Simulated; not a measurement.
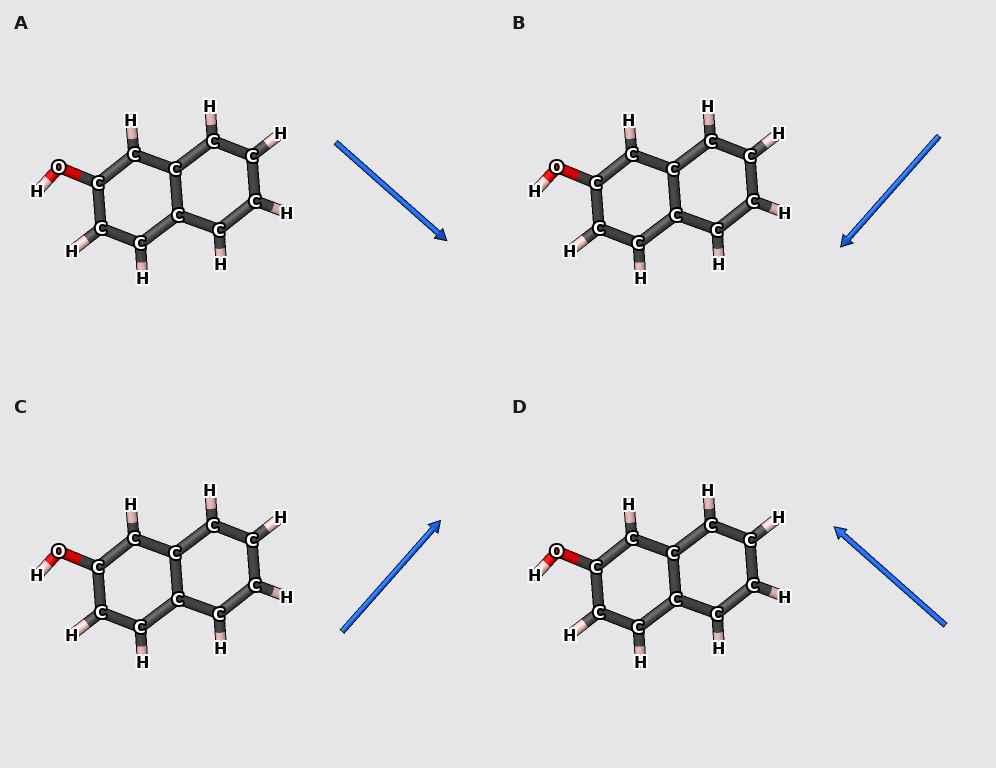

The same molecule four times, each with an arrow. The geometry was computed by an optimisation with PBE-D4/def2-SVP. No frequency run is at hand to confirm it as a minimum. Method: RKS PBE-D4/def2-SVP.

Question: Which arrow points along the dipole moment, from the negative to the positive end?

Answer: B. The dipole moment is 1.67 D.

Run time: the run behind this (19 atoms in its input) needed 22 s of wall time on one NVIDIA H100 GPU, with 4 threads of AMD EPYC 7R13. The host and GPU were shared, so the time is rough. The program was a development build.
